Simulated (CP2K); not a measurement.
# C4H9Cl (1-chlorobutane) at HF/6-31G(d) (spherical functions)

Aim: the energy change on altering one bond length of C4H9Cl (1-chlorobutane) at HF/6-31G* (spherical functions), from 2 runs. 

The calculation is run with CP2K 2026.2.

## 1. The structure to begin with

C4H9Cl has 14 atoms, charge 0, and is taken as a singlet. As SMILES, `CCCCCl`. Geometry: relaxed at PBE0-D4/def2-TZVP. This is one conformer, not always the lowest.

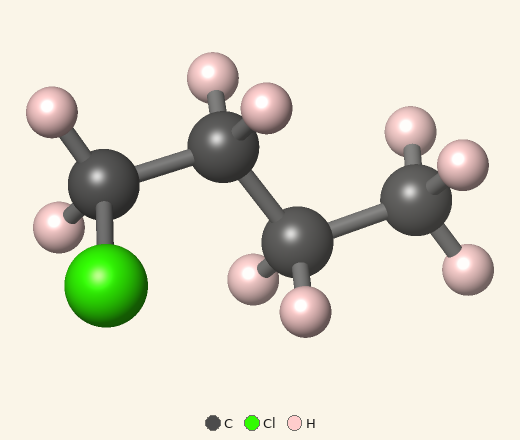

Viewed from a chosen angle; carbon dark grey, chlorine green, hydrogen pink.

## 2. The energy at HF/6-31G(d) (spherical functions)

qs.inp reads:

```
&GLOBAL
   PROJECT_NAME qs
   RUN_TYPE ENERGY
   PRINT_LEVEL MEDIUM
&END
&FORCE_EVAL
   METHOD QS
   &DFT
      BASIS_SET_FILE_NAME ./6_31gs.basis
      POTENTIAL_FILE_NAME POTENTIAL
      ! Quickstep
      &QS
         METHOD GAPW
         EPS_DEFAULT 1.0E-10
      &END
      ! real-space grids
      &MGRID
         CUTOFF 280
         REL_CUTOFF 50
         NGRIDS 4
      &END
      &POISSON
         PERIODIC NONE
         POISSON_SOLVER MULTIPOLE
      &END
      ! self-consistent field
      &SCF
         SCF_GUESS ATOMIC
         EPS_SCF 1.0E-07
         MAX_SCF 100
         ADDED_MOS 5
         &DIAGONALIZATION
            ALGORITHM STANDARD
         &END
         &MIXING
            METHOD DIRECT_P_MIXING
            ALPHA 0.4
         &END
      &END
      ! functional
      &XC
         &XC_FUNCTIONAL NONE
         &END
         ! exact exchange
         &HF
            FRACTION 1
            &SCREENING
               EPS_SCHWARZ 1.0E-10
            &END
            &MEMORY
               MAX_MEMORY 1050
            &END
         &END
      &END
      ! extra output
      &PRINT
         &MOMENTS
            PERIODIC F
            REFERENCE COM
            MAX_MOMENT 1
         &END
         &MO ON
            ENERGIES T
            OCCUPATION_NUMBERS T
            NDIGITS 6
            &EACH
               QS_SCF 0
            &END
            ADD_LAST NUMERIC
         &END
         &LOWDIN ON
         &END
         &HIRSHFELD OFF
         &END
         &MO_MOLDEN ON
            NDIGITS 8
         &END
      &END
   &END
   &SUBSYS
      &CELL
         ABC 11.7 9.9 10.5
         PERIODIC NONE
      &END
      &COORD
         C     -1.524400     0.759500     0.972100
         C     -0.619100     0.408500    -0.195200
         C      0.553200    -0.463500     0.220100
         C      1.473800    -0.851500    -0.912800
         Cl     2.323200     0.561500    -1.610000
         H     -1.939800    -0.138700     1.438100
         H     -0.976300     1.307300     1.743600
         H     -2.360800     1.385100     0.653500
         H     -0.238300     1.323100    -0.658700
         H     -1.195700    -0.111200    -0.969500
         H      1.135500     0.036600     1.001100
         H      0.177600    -1.396000     0.661200
         H      0.925600    -1.313600    -1.734800
         H      2.252500    -1.536300    -0.579900
      &END
      &TOPOLOGY
         &CENTER_COORDINATES
         &END
      &END
      &KIND C
         BASIS_SET 6-31Gs
         POTENTIAL ALL
         LEBEDEV_GRID 194
         RADIAL_GRID 100
      &END
      &KIND Cl
         BASIS_SET 6-31Gs
         POTENTIAL ALL
         LEBEDEV_GRID 194
         RADIAL_GRID 100
      &END
      &KIND H
         BASIS_SET 6-31Gs
         POTENTIAL ALL
         LEBEDEV_GRID 194
         RADIAL_GRID 100
      &END
   &END
&END
```

The run is started by

```bash
$ OMP_NUM_THREADS=1 cp2k.psmp -i qs.inp > qs.out 2>&1
```

The log of the run:

```text
CP2K| version string:                                       CP2K version 2026.2
[...]
 GLOBAL| Method name                                                        CP2K
[...]
 GLOBAL| Run type                                                         ENERGY
[...]
 DFT| Spin restricted Kohn-Sham (RKS) calculation                            RKS
 DFT| Multiplicity                                                             1
[...]
 DFT| Charge                                                                   0
[...]
 QS| Method:                                                                GAPW
[...]
 QS| Density cutoff [a.u.]:                                                140.0
[...]
 QS| Relative density cutoff [a.u.]:                                        25.0
[...]
                             - Atoms:                                         14
[...]
                             - Spherical basis functions:                     92
[...]
 Number of electrons:                                                         50
[...]
     1 P_Mix/Diag. 0.40E+00    3.8     0.43181528      -617.8870651197 -6.18E+02
[...]
    15 DIIS/Diag.  0.92E-07    0.4     0.00000006      -616.1958924600 -2.27E-13
  *** SCF run converged in    15 steps ***
[...]
  Overlap energy of the core charge distribution:               0.00000746604183
  Self energy of the core charge distribution:               -327.98767850273862
  Core Hamiltonian energy:                                   -290.38296914346307
  Hartree energy:                                              98.65001003881707
  Exchange-correlation energy:                                  0.00000000000000
  Hartree-Fock Exchange energy:                               -51.57154776382859
[...]
                     Mulliken Population Analysis
 #  Atom  Element  Kind  Atomic population                           Net charge
       1     C        1          6.490782                             -0.490782
       2     C        1          6.316394                             -0.316394
       3     C        1          6.318716                             -0.318716
       4     C        1          6.388926                             -0.388926
       5     Cl       2         17.116055                             -0.116055
       6     H        3          0.840476                              0.159524
       7     H        3          0.835913                              0.164087
       8     H        3          0.828355                              0.171645
       9     H        3          0.810421                              0.189579
      10     H        3          0.842406                              0.157594
      11     H        3          0.816256                              0.183744
      12     H        3          0.827792                              0.172208
[...]
  Dipole moment [Debye]
    X= -0.1318510E+01 Y= -0.1610133E+01 Z=  0.1054931E+01  Total=      2.3332120
 ENERGY| Total FORCE_EVAL ( QS ) energy [hartree]           -616.195892459963943
[...]
```

Run time: 11 s. Hardware: 1 thread of Arm Neoverse V2, shared host; peak memory 0.59 GiB.

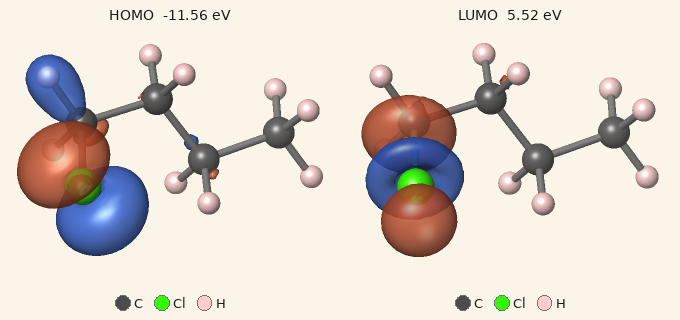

Frontier orbitals of this run, surfaces at ±0.2 Å^-3/2.

## 3. The distorted shape

molecule.inp reads:

```
&GLOBAL
 PROJECT molecule
 RUN_TYPE ENERGY
 PRINT_LEVEL MEDIUM
&END GLOBAL

&FORCE_EVAL
 METHOD QUICKSTEP
 &DFT
  BASIS_SET_FILE_NAME ./6_31gs.basis
  POTENTIAL_FILE_NAME POTENTIAL
  &QS
   METHOD GAPW
   EPS_DEFAULT 1.0E-10
  &END QS
  &MGRID
   CUTOFF 280
   REL_CUTOFF 50
   NGRIDS 4
  &END MGRID
  &POISSON
   PERIODIC NONE
   POISSON_SOLVER MULTIPOLE
  &END POISSON
  # self-consistent field
  &SCF
   SCF_GUESS ATOMIC
   EPS_SCF 1.0E-07
   MAX_SCF 80
   ADDED_MOS 10
   &DIAGONALIZATION
    ALGORITHM STANDARD
   &END DIAGONALIZATION
   &MIXING
    METHOD DIRECT_P_MIXING
    ALPHA 0.4
   &END MIXING
  &END SCF
  # exchange and correlation
  &XC
   &XC_FUNCTIONAL NONE
   &END XC_FUNCTIONAL
   # exact exchange
   &HF
    FRACTION 1
    &SCREENING
     EPS_SCHWARZ 1.0E-10
    &END SCREENING
    &MEMORY
     MAX_MEMORY 1050
    &END MEMORY
   &END HF
  &END XC
  &PRINT
   &MOMENTS
    PERIODIC F
    REFERENCE COM
    MAX_MOMENT 1
   &END MOMENTS
   &MO ON
    ENERGIES T
    OCCUPATION_NUMBERS T
    NDIGITS 6
    &EACH
     QS_SCF 0
    &END EACH
    ADD_LAST NUMERIC
   &END MO
   &LOWDIN ON
   &END LOWDIN
   &HIRSHFELD OFF
   &END HIRSHFELD
  &END PRINT
 &END DFT
 &SUBSYS
  # vacuum box
  &CELL
   ABC 11.7 9.9 10.5
   PERIODIC NONE
  &END CELL
  &COORD
   C     -1.399775     1.028971     0.832294
   C     -0.494475     0.677971    -0.335006
   C      0.677825    -0.194029     0.080294
   C      1.598425    -0.582029    -1.052606
   Cl     2.447825     0.830971    -1.749806
   H     -1.939800    -0.138700     1.438100
   H     -0.851675     1.576771     1.603794
   H     -2.236175     1.654571     0.513694
   H     -0.113675     1.592571    -0.798506
   H     -1.071075     0.158271    -1.109306
   H      1.260125     0.306071     0.861294
   H      0.302225    -1.126529     0.521394
   H      1.050225    -1.044129    -1.874606
   H      2.377125    -1.266829    -0.719706
  &END COORD
  &TOPOLOGY
   &CENTER_COORDINATES
   &END CENTER_COORDINATES
  &END TOPOLOGY
  &KIND C
   BASIS_SET 6-31Gs
   POTENTIAL ALL
   LEBEDEV_GRID 194
   RADIAL_GRID 100
  &END KIND
  &KIND Cl
   BASIS_SET 6-31Gs
   POTENTIAL ALL
   LEBEDEV_GRID 194
   RADIAL_GRID 100
  &END KIND
  &KIND H
   BASIS_SET 6-31Gs
   POTENTIAL ALL
   LEBEDEV_GRID 194
   RADIAL_GRID 100
  &END KIND
 &END SUBSYS
&END FORCE_EVAL
```

The run is started by

```bash
$ OMP_NUM_THREADS=1 cp2k.psmp molecule.inp > molecule.out
```

The log of the run, cut to the lines that bear on the results:

```text
CP2K| version string:                                       CP2K version 2026.2
[...]
 GLOBAL| Method name                                                        CP2K
[...]
 GLOBAL| Run type                                                         ENERGY
[...]
 DFT| Spin restricted Kohn-Sham (RKS) calculation                            RKS
 DFT| Multiplicity                                                             1
[...]
 DFT| Charge                                                                   0
[...]
 QS| Method:                                                                GAPW
[...]
 QS| Density cutoff [a.u.]:                                                140.0
[...]
 QS| Relative density cutoff [a.u.]:                                        25.0
[...]
                             - Atoms:                                         14
[...]
                             - Spherical basis functions:                     92
[...]
 Number of electrons:                                                         50
[...]
     1 P_Mix/Diag. 0.40E+00    3.8     0.42761864      -617.6702174397 -6.18E+02
[...]
    16 DIIS/Diag.  0.97E-07    0.4     0.00000005      -616.1542300478 -1.02E-12
  *** SCF run converged in    16 steps ***
[...]
  Overlap energy of the core charge distribution:               0.00000667142576
  Self energy of the core charge distribution:               -327.98767850273862
  Core Hamiltonian energy:                                   -290.63782856355033
  Hartree energy:                                              98.87117679962275
  Exchange-correlation energy:                                  0.00000000000000
  Hartree-Fock Exchange energy:                               -51.46583095008270
[...]
                     Mulliken Population Analysis
 #  Atom  Element  Kind  Atomic population                           Net charge
       1     C        1          6.438752                             -0.438752
       2     C        1          6.308450                             -0.308450
       3     C        1          6.316975                             -0.316975
       4     C        1          6.390417                             -0.390417
[...]
  Dipole moment [Debye]
    X= -0.1094770E+01 Y= -0.1284402E+01 Z=  0.8138275E+00  Total=      1.8736395
 ENERGY| Total FORCE_EVAL ( QS ) energy [hartree]           -616.154230047769147
[...]
```

It took 11 s on 1 thread of Arm Neoverse V2, shared host; peak memory 0.59 GiB.

## 4. Outcome

Level: HF/6-31G* (spherical functions).

| quantity | value |
| --- | --- |
| first shape: total energy | -616.19589 Eh |
| first shape: dipole moment | 2.33 D |
| first shape: HOMO energy | -11.56 eV |
| first shape: LUMO energy | 5.52 eV |
| first shape: HOMO–LUMO gap | 17.08 eV |
| distorted shape: total energy | -616.15423 Eh |
| distorted shape: dipole moment | 1.87 D |
| distorted shape: HOMO energy | -11.54 eV |
| distorted shape: LUMO energy | 5.49 eV |
| distorted shape: HOMO–LUMO gap | 17.02 eV |
| energy change with the C1–H6 bond stretched from 1.094 to 1.422 Å | 1.134 eV |

What this shows: With the C1–H6 bond stretched from 1.094 to 1.422 Å the energy rises by 1.13 eV (26 kcal/mol). The first shape isn't relaxed at this level, so the change isn't measured from a minimum.
